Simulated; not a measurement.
# W: one candidate structure, part 3 of 4

Where does W go from the start given, samarium (9R) type (R-3m, No. 166)?

DFT PBE, scalar-relativistic, plane waves, PAW. Earlier steps stand in the parts before.

## 4. Coarse relaxation

The input, input.yaml:

```yaml
crystal:
  lattice:
    - [1.3907177814, 0.8029312854, 7.4211814346]
    - [-1.3907177814, 0.8029312854, 7.4211814346]
    - [0.0, -1.6058625709, 7.4211814346]
  atoms:
    - { symbol: W, position: [0.0, 0.0, 0.0] }
    - { symbol: W, position: [0.2223088093, 0.2223088093, 0.2223088093] }
    - { symbol: W, position: [0.7776911907, 0.7776911907, 0.7776911907] }
basis:
  ecutwfc: 420
kpoints:
  mp_grid: { grid: [9, 9, 9] }
hamiltonian:
  xc: pbe
scf:
  occupations: { method: gaussian, width: 0.1 }
  lower_state_search: "off"
output:
  forces: true
  stress: true
  eigenvalues: true
relax:
  adjacent_minimum: "off"
  f_tol: 0.04
  max_steps: 70
  cell: { stress_tol: 0.4 }
```

Output:

```text
Warning: RAYON_NUM_THREADS=1 ignored (pool sized by the plan → 1); use --threads N
basis.fft_grid_basis auto: the FFT boxes are laid along the combinations [[1, 0, -1], [0, 1, -1], [0, 0, 1]] of the cell's own vectors, 2.781, 2.781 and 7.593 Å long. The dense box has 20×20×54 points. Along the cell's own vectors, as sized, it would have 54×54×54, 7.29 times as many. Of the 12 symmetry operations that the crystal satisfies within crystal.symmetry.tolerance (time reversal apart; of a slab, those that keep its plane) the dense box along the cell's own vectors carries 12, and the one as laid loses 8 of those. basis.fft_grid_basis: typed keeps the cell's own vectors: state it where this run's energies or levels are differenced outside the engine with another run's, or held beside a run that keeps those vectors.
Engine: dft, aarch64-unknown-linux-gnu
Pseudopotentials: kind: paw
Pseudopotential: W, paw, valence charge 14, recommended cutoff 420 eV (normal), W.paw
Functional definition: PBE
  parameter kappa = 0.804
  parameter beta = 0.06672455060314922
  exchange = pbe_x(kappa = kappa, mu = beta*pi^2/3)
  correlation = pbe_c(beta = beta)
Crystal: 3 atoms, lattice volume = 49.721 Å³
Basis set: ecut = 420 eV, 997 PW (Γ), FFT grids on a1−a3, a2−a3, a3, exchange–correlation on 40×40×108 points (8 copies of the dense FFT grid, shifted against one another)
Bands: 26, of which v1, the nominal top of the filled ones, is band 21 counted from 1 (20 counted from 0)
Symmetry: 12 space group operations
Space group: R-3m (ITA 166), of the structure as read, at distance tolerance 3.7e-5 Å
k-points: 85 of 729
Non-local potential: W, projectors of the file, l = 0: 3, l = 1: 2, l = 2: 2, l = 3: 1
PAW form: soft (Blöchl's): semilocal exchange-correlation on the pseudo side does not see the compensation charge
PAW one-centre angular grid: W, 590 points (default); XC on 64 Gauss nodes
Initial density: superposition of atomic densities (neutral atoms: chi_scale 0, normalization atom), corrected by the library's trained network
Initial wavefunctions: pseudopotential atomic-orbital guess
Functional: x = pbe(κ = 0.804, μ = 0.2195149727645171), c = pbe(β = 0.06672455060314922)
SCF iter   1: F=—  HF=-31153.000002 eV  |F-HF|=—  |Δ(HF+E_count)|=         —  Δρ=6.26e-3  dr2=1.79e-2  ethr=1.77e-3  ⟨swp⟩=5.0  Hψ=9176  notcnv=0
preconditioner: auto → Kerker (q_TF=auto, 2.653 Å⁻¹)  [metal: Δε(μ)=0.009 eV  Ē_g=4.867 eV  σ=0.100 eV  W_gap=0.05  n_scr=12 (ndim 8)  ℏωp=22.3 eV  f_vac=0.000  D(μ)=4.41/eV (n_scr^D=50)]
SCF iter   2: F=—  HF=-31152.997406 eV  |F-HF|=—  |Δ(HF+E_count)|=   2.60e-3  Δρ=3.85e-3  dr2=6.89e-3  ethr=4.25e-5  ⟨swp⟩=1.1  Hψ=2938  notcnv=0
SCF iter   3: F=—  HF=-31152.995764 eV  |F-HF|=—  |Δ(HF+E_count)|=   1.64e-3  Δρ=5.00e-4  dr2=9.01e-5  ethr=1.64e-5  ⟨swp⟩=2.0  Hψ=2918  notcnv=0
SCF iter   4: F=—  HF=-31152.995746 eV  |F-HF|=—  |Δ(HF+E_count)|=   1.84e-5  Δρ=8.32e-5  dr2=1.91e-6  ethr=2.15e-7  ⟨swp⟩=2.4  Hψ=3756  notcnv=0
iter 5 did not close the SCF: its close was put off for the readings that it lacked (scf_convergence_deferred on its scf_iter line)
SCF iter   5: F=-31152.995746 eV  HF=-31152.995746 eV  |F-HF|=3.06e-10  |Δ(HF+E_count)|=   1.81e-7  Δρ=1.58e-5  dr2=7.93e-8  ethr=4.55e-9  ⟨swp⟩=2.4  Hψ=3058  notcnv=0
SCF iter   6: F=-31152.995746 eV  HF=-31152.995746 eV  |F-HF|=9.09e-11  |Δ(HF+E_count)|=   1.03e-8  Δρ=2.49e-6  dr2=2.01e-9  ethr=1.89e-10  ⟨swp⟩=3.7  Hψ=7930  notcnv=0
SCF 1 converged in 6 iterations: F = -31152.995746 eV  dr2 = 2.01e-9
relax step   1: F+E_penalty+E_count = -31152.99574631 eV  Δ(F+E_penalty+E_count) = +0.000e0 eV  max|allowed force component| = 9.095e-2 eV/Å  Δτ_max = 0.0000 Å  P = -1.128 GPa  Ω = 49.721 Å³  (6 SCF iters, dr2 threshold 1.00e-7 eV, accepted)
Crystal: 3 atoms, lattice volume = 48.487 Å³
Basis set: ecut = 420 eV, 967 PW (Γ), FFT grids on a1−a3, a2−a3, a3, exchange–correlation on 40×40×108 points (8 copies of the dense FFT grid, shifted against one another)
Initial density: handed on by an earlier stage of this run
Initial wavefunctions: those handed on with the density
iter 1 solved again at ethr=2.48e-4 eV; its pass at ethr=3.10e-3 eV (dr2=1.04e-1 eV) is discarded
SCF iter   1: F=—  HF=-31152.978421 eV  |F-HF|=—  |Δ(HF+E_count)|=         —  Δρ=7.13e-3  dr2=1.05e-1  ethr=2.48e-4  ⟨swp⟩=1.1  Hψ=12436  notcnv=0
preconditioner: auto → Kerker (q_TF=auto, 2.664 Å⁻¹)  [metal: Δε(μ)=0.005 eV  Ē_g=4.994 eV  σ=0.100 eV  W_gap=0.03  n_scr=12 (ndim 8)  ℏωp=22.6 eV  f_vac=0.000  D(μ)=4.40/eV (n_scr^D=50)]
SCF iter   2: F=—  HF=-31152.972067 eV  |F-HF|=—  |Δ(HF+E_count)|=   6.35e-3  Δρ=4.03e-3  dr2=3.50e-2  ethr=2.48e-4  ⟨swp⟩=1.0  Hψ=2210  notcnv=0
SCF iter   3: F=—  HF=-31152.968571 eV  |F-HF|=—  |Δ(HF+E_count)|=   3.50e-3  Δρ=4.26e-4  dr2=1.59e-4  ethr=8.34e-5  ⟨swp⟩=1.3  Hψ=2244  notcnv=0
SCF iter   4: F=—  HF=-31152.968548 eV  |F-HF|=—  |Δ(HF+E_count)|=   2.35e-5  Δρ=9.04e-5  dr2=3.91e-6  ethr=3.79e-7  ⟨swp⟩=2.0  Hψ=2988  notcnv=0
iter 5 did not close the SCF: its close was put off for the readings that it lacked (scf_convergence_deferred on its scf_iter line)
SCF iter   5: F=-31152.968547 eV  HF=-31152.968547 eV  |F-HF|=5.64e-8  |Δ(HF+E_count)|=   5.49e-7  Δρ=1.79e-5  dr2=1.59e-7  ethr=9.31e-9  ⟨swp⟩=2.1  Hψ=3104  notcnv=0
SCF iter   6: F=-31152.968547 eV  HF=-31152.968547 eV  |F-HF|=1.78e-9  |Δ(HF+E_count)|=   1.93e-8  Δρ=3.80e-6  dr2=6.28e-9  ethr=3.79e-10  ⟨swp⟩=4.5  Hψ=8526  notcnv=0
SCF 2 converged in 6 iterations: F = -31152.968547 eV  dr2 = 6.28e-9
relax step   2: F+E_penalty+E_count = -31152.96854723 eV  Δ(F+E_penalty+E_count) = +2.720e-2 eV  max|allowed force component| = 4.741e-1 eV/Å  Δτ_max = 0.0251 Å  P = +5.223 GPa  Ω = 48.487 Å³  energy of the carried Pulay correction = +5.059e-4 eV  (6 SCF iters, dr2 threshold 3.00e-7 eV, rejected (line search))
Crystal: 3 atoms, lattice volume = 49.431 Å³
Basis set: ecut = 420 eV, 985 PW (Γ), FFT grids on a1−a3, a2−a3, a3, exchange–correlation on 40×40×108 points (8 copies of the dense FFT grid, shifted against one another)
iter 1 solved again at ethr=1.84e-4 eV; its pass at ethr=3.10e-3 eV (dr2=7.72e-2 eV) is discarded
SCF iter   1: F=—  HF=-31153.006220 eV  |F-HF|=—  |Δ(HF+E_count)|=         —  Δρ=5.51e-3  dr2=7.61e-2  ethr=1.84e-4  ⟨swp⟩=1.1  Hψ=11914  notcnv=0
preconditioner: auto → Kerker (q_TF=auto, 2.655 Å⁻¹)  [metal: Δε(μ)=0.003 eV  Ē_g=4.909 eV  σ=0.100 eV  W_gap=0.02  n_scr=12 (ndim 8)  ℏωp=22.4 eV  f_vac=0.000  D(μ)=4.38/eV (n_scr^D=50)]
SCF iter   2: F=—  HF=-31153.001954 eV  |F-HF|=—  |Δ(HF+E_count)|=   4.27e-3  Δρ=3.10e-3  dr2=2.44e-2  ethr=1.81e-4  ⟨swp⟩=1.0  Hψ=2210  notcnv=0
SCF iter   3: F=—  HF=-31152.999646 eV  |F-HF|=—  |Δ(HF+E_count)|=   2.31e-3  Δρ=3.68e-4  dr2=1.36e-4  ethr=5.81e-5  ⟨swp⟩=1.2  Hψ=2233  notcnv=0
SCF iter   4: F=—  HF=-31152.999593 eV  |F-HF|=—  |Δ(HF+E_count)|=   5.22e-5  Δρ=7.95e-5  dr2=6.75e-6  ethr=3.24e-7  ⟨swp⟩=2.0  Hψ=2984  notcnv=0
SCF iter   5: F=—  HF=-31152.999593 eV  |F-HF|=—  |Δ(HF+E_count)|=   7.30e-7  Δρ=1.88e-5  dr2=2.56e-7  ethr=1.61e-8  ⟨swp⟩=2.0  Hψ=2972  notcnv=0
SCF iter   6: F=—  HF=-31152.999594 eV  |F-HF|=—  |Δ(HF+E_count)|=   9.42e-7  Δρ=3.61e-6  dr2=7.09e-9  ethr=6.08e-10  ⟨swp⟩=1.7  Hψ=2377  notcnv=0
SCF iter   7: F=-31152.999594 eV  HF=-31152.999594 eV  |F-HF|=1.09e-10  |Δ(HF+E_count)|=   1.63e-9  Δρ=6.10e-7  dr2=2.10e-10  ethr=4.57e-12  ⟨swp⟩=6.2  Hψ=7852  notcnv=0
SCF 3 converged in 7 iterations: F = -31152.999594 eV  dr2 = 2.10e-10
relax step   3: F+E_penalty+E_count = -31152.99959355 eV  Δ(F+E_penalty+E_count) = -3.847e-3 eV  max|allowed force component| = 3.737e-3 eV/Å  Δτ_max = 0.0043 Å  P = +0.148 GPa  Ω = 49.431 Å³  energy of the carried Pulay correction = +1.176e-4 eV  (7 SCF iters, accepted)
Initial wavefunctions: pseudopotential atomic-orbital guess (no wavefunctions were taken with the density)
iter 1 solved again at ethr=1.23e-8 eV; its pass at ethr=3.10e-3 eV (dr2=5.17e-6 eV) is discarded
SCF iter   1: F=—  HF=-31152.999460 eV  |F-HF|=—  |Δ(HF+E_count)|=         —  Δρ=2.43e-5  dr2=3.92e-8  ethr=1.23e-8  ⟨swp⟩=3.7  Hψ=15537  notcnv=0
preconditioner: auto → Kerker (q_TF=auto, 2.655 Å⁻¹)  [metal: Δε(μ)=0.003 eV  Ē_g=4.904 eV  σ=0.100 eV  W_gap=0.02  n_scr=12 (ndim 8)  ℏωp=22.4 eV  f_vac=0.000  D(μ)=4.48/eV (n_scr^D=50)]
SCF iter   2: F=—  HF=-31152.999461 eV  |F-HF|=—  |Δ(HF+E_count)|=   7.54e-7  Δρ=1.29e-5  dr2=1.08e-8  ethr=9.32e-11  ⟨swp⟩=2.2  Hψ=3209  notcnv=0
iter 3 did not close the SCF: its close was put off for the readings that it lacked (scf_convergence_deferred on its scf_iter line)
SCF iter   3: F=-31152.999461 eV  HF=-31152.999461 eV  |F-HF|=3.64e-12  |Δ(HF+E_count)|=   6.65e-9  Δρ=6.33e-7  dr2=5.85e-11  ethr=2.56e-11  ⟨swp⟩=2.7  Hψ=4089  notcnv=0
iter 4 did not close the SCF: its close was put off for the readings that it lacked (scf_convergence_deferred on its scf_iter line)
SCF iter   4: F=-31152.999461 eV  HF=-31152.999461 eV  |F-HF|=7.28e-12  |Δ(HF+E_count)|=  1.82e-11  Δρ=9.35e-8  dr2=3.47e-12  ethr=1.00e-12  ⟨swp⟩=1.0  Hψ=2210  notcnv=0
iter 5 did not close the SCF: its close was put off for the readings that it lacked (scf_convergence_deferred on its scf_iter line)
SCF iter   5: F=-31152.999461 eV  HF=-31152.999461 eV  |F-HF|=7.28e-12  |Δ(HF+E_count)|=  1.46e-11  Δρ=3.16e-8  dr2=4.37e-13  ethr=1.00e-12  ⟨swp⟩=1.0  Hψ=2210  notcnv=0
iter 6 did not close the SCF: its close was put off for the readings that it lacked (scf_convergence_deferred on its scf_iter line)
SCF iter   6: F=-31152.999461 eV  HF=-31152.999461 eV  |F-HF|=7.28e-12  |Δ(HF+E_count)|=  1.46e-11  Δρ=5.20e-9  dr2=1.45e-14  ethr=1.00e-12  ⟨swp⟩=1.0  Hψ=2210  notcnv=0
SCF iter   7: F=-31152.999461 eV  HF=-31152.999461 eV  |F-HF|=7.28e-12  |Δ(HF+E_count)|=  7.28e-12  Δρ=1.04e-9  dr2=5.31e-16  ethr=1.00e-12  ⟨swp⟩=1.0  Hψ=4760  notcnv=0
SCF 4 converged in 7 iterations: F = -31152.999461 eV  dr2 = 5.31e-16
relax step   4: F+E_penalty+E_count = -31152.99946090 eV  Δ(F+E_penalty+E_count) = +1.326e-4 eV  max|allowed force component| = 3.740e-3 eV/Å  Δτ_max = 0.0000 Å  P = +0.148 GPa  Ω = 49.431 Å³  stress off target by 2.01e-1 GPa  SCF on the basis re-selected at this cell (its energy is not comparable with the rows above)  (7 SCF iters)
basis re-selected at this cell: Δ(F+E_penalty+E_count) = +1.326e-4 eV, ΔP = -0.000 GPa vs the last step (what re-selecting the basis moved, of the pressure what is left beyond the Pulay correction that the steps carried, after the strain that the cell walked since its last selection, with what the two solves' SCF thresholds leave and, on support functions, any second-order correction that the steps lacked; it is no measure of the basis error at this ecutwfc). This SCF's stress stands 2.01e-1 GPa from its target on what of the cell is left free (relax.cell.stress_tol is 4.00e-1 GPa) and its largest allowed force component is 3.74e-3 eV/Å (relax.f_tol is 4.00e-2 eV/Å): within both
SCF converged after 7 iterations
Free energy (F): -31152.999461 eV
Harris-Foulkes:  -31152.999461 eV  (|F-HF|=7.28e-12)
Internal energy: -31152.977073 eV  (E = F + TS)
E sigma→0 (E₀):  -31152.988267 eV
Entropy (-TS):   -0.022388 eV (-7.463 meV/atom)
Fermi energy:    21.310519 eV
--- Per-component energies (eV) ---
  E_band       = -279.836932
  E_kinetic    = 1347.490964
  E_local      = -1890.219300  (includes V_loc(G=0)·N_el)
  E_nonlocal   = 2.415372
  E_hartree    = 674.849708
  E_xc         = -799.409919
  E_vxc        = -714.552690  (∫ρ·V_xc dr)
  E_paw        = -25687.339570  (= ΣΔE_a)
  E_vpaw       = -374.670517  (= ΣTr[D̂ρ^β])
  E_aug_tail   = -0.000176  (compensation charges beyond the density's cutoff)
  E_ewald      = -4800.764150
  E_smearing   = -0.022388  (= −TS)
  E_closure    = 0.000000  (closes the sum)
  Σ components = -31152.999461   (vs F -31152.999461, Δ=0.00e0)
--- Forces (eV/Å), atoms counted from 1 ---
  atom   1  W     -0.00000000     0.00000000     0.00000000
  atom   2  W      0.00000000    -0.00000000     0.00373972
  atom   3  W      0.00000000     0.00000000    -0.00373972
  max |Σ_I F_I| component: 9.86e-32 eV/Å
--- Stress (GPa, compression-positive) ---
        0.200940       0.000000       0.000000
        0.000000       0.200940       0.000000
        0.000000       0.000000       0.041442
  P = ⅓ Tr σ = 0.1478 GPa (1.478 kbar)
--- Band table (eV; the first three rows and the last of 85) ---
  k-point 0: bands = ["-52.4042", "-52.3583", "-52.3265", "-16.9529", "-16.9444", "-16.2382", "-16.0625", "-16.0625", "-16.0462", "-16.0462", "-15.9744", "-15.9744", "12.2371", "15.0050", "15.0147", "19.5920", "19.6288", "19.7222", "20.7731", "20.7731", "20.9350", "20.9350", "21.3134", "21.3134", "23.4145", "23.4145"]
  k-point 1: bands = ["-52.3911", "-52.3482", "-52.3159", "-16.9508", "-16.8956", "-16.2476", "-16.1940", "-16.1689", "-16.1106", "-16.0970", "-16.0791", "-15.9998", "12.7433", "15.4174", "15.6113", "19.0826", "19.2665", "19.8088", "20.3482", "20.7376", "21.0550", "21.2040", "21.3986", "21.7325", "22.7913", "23.0515"]
  k-point 2: bands = ["-52.3574", "-52.3226", "-52.2895", "-16.9082", "-16.8466", "-16.5129", "-16.4722", "-16.4168", "-16.2650", "-16.1815", "-16.1617", "-16.0652", "14.0505", "16.2669", "16.7979", "18.2674", "18.4981", "19.5085", "19.9146", "20.3172", "21.0490", "21.9707", "22.1321", "22.5035", "22.6828", "23.2120"]
  k-point 84: bands = ["-52.3815", "-52.3645", "-52.3092", "-17.1283", "-16.5147", "-16.4691", "-16.2121", "-16.1352", "-16.1150", "-16.1089", "-16.0469", "-16.0139", "13.6427", "13.7770", "15.9646", "19.2306", "19.4274", "20.1668", "20.3043", "20.7400", "20.9006", "21.1916", "21.4583", "21.6298", "23.4061", "23.5096"]
--- Relaxed structure (3 steps of the walk, 2 accepted, 1 SCFs on fresh bases) ---
  F+E_penalty+E_count = -31152.99946090 eV   max|allowed force component| = 3.740e-3 eV/Å   (the final SCF, on the basis selected at the relaxed cell)
  cell:  # Å, volume = 49.4314 Å³
    - [1.3919724546711782, 0.8036556713924091, 7.364631337122064]
    - [-1.3919724546711782, 0.8036556713924091, 7.364631337122064]
    - [-1.6733897320535574e-34, -1.6073113428344383, 7.364631337116649]
  atoms:
    - { symbol: W, position: [2.1832805192669833e-31, 2.1832805192669833e-31, -4.366561038537149e-31] }
    - { symbol: W, position: [0.2225013178974936, 0.2225013178974936, 0.22250131789749364] }
    - { symbol: W, position: [0.7774986821025063, 0.7774986821025063, 0.7774986821025064] }
```

It took 25 s on 1 thread of an Arm CPU, shared host; peak memory 0.34 GiB.

The steps of the relaxation:

| step | energy from step 1 (eV/cell) | largest force component (eV/Å) | pressure (GPa) | volume (Å³) |
| --- | --- | --- | --- | --- |
| 1 | 0.0000 | 0.0910 | -1.13 | 49.72 |
| 2 | 0.0272 | 0.4741 | 5.22 | 48.49 |
| 3 | -0.0038 | 0.0037 | 0.15 | 49.43 |
| 4 | -0.0037 | 0.0037 | 0.15 | 49.43 |

Step 1 is the start. Step 4 repeats the geometry before it on a plane-wave basis chosen anew for that cell, so its energy need not be comparable with the rows above. The walk judges its steps with a correction for the finite basis (Pulay term) that this column leaves out, so accepted steps can climb here and lower ones be refused.

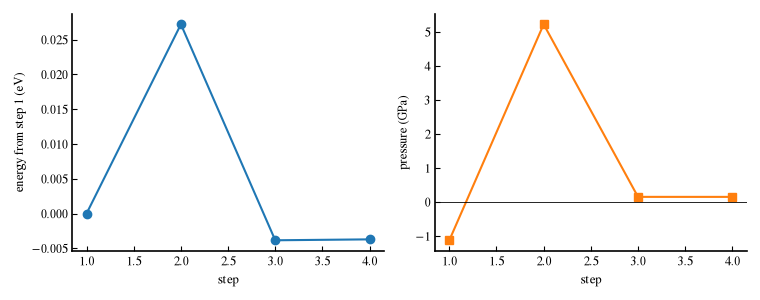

Energy and pressure along the relaxation.

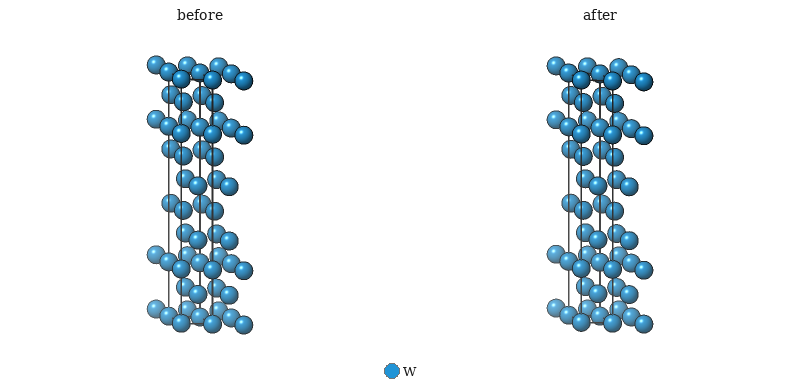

The structure before (left) and after (right) the relaxation, drawn at the same scale.

Lengths and angles in the start's conventional setting:

|  | before | after | change |
| --- | --- | --- | --- |
| a (Å) | 2.781 | 2.784 | +0.1 % |
| b (Å) | 2.781 | 2.784 | +0.1 % |
| c (Å) | 22.264 | 22.094 | -0.8 % |
| volume (Å³/atom) | 16.57 | 16.48 | -0.6 % |
| shortest distance (Å) | 2.781 | 2.784 | +0.1 % |
| space group (0.01 Å) | R-3m | R-3m | same |

Forces and stress were held to the start's 12 operations: a distortion of lower symmetry was not tested.

(Continued in part 4 of 4.)
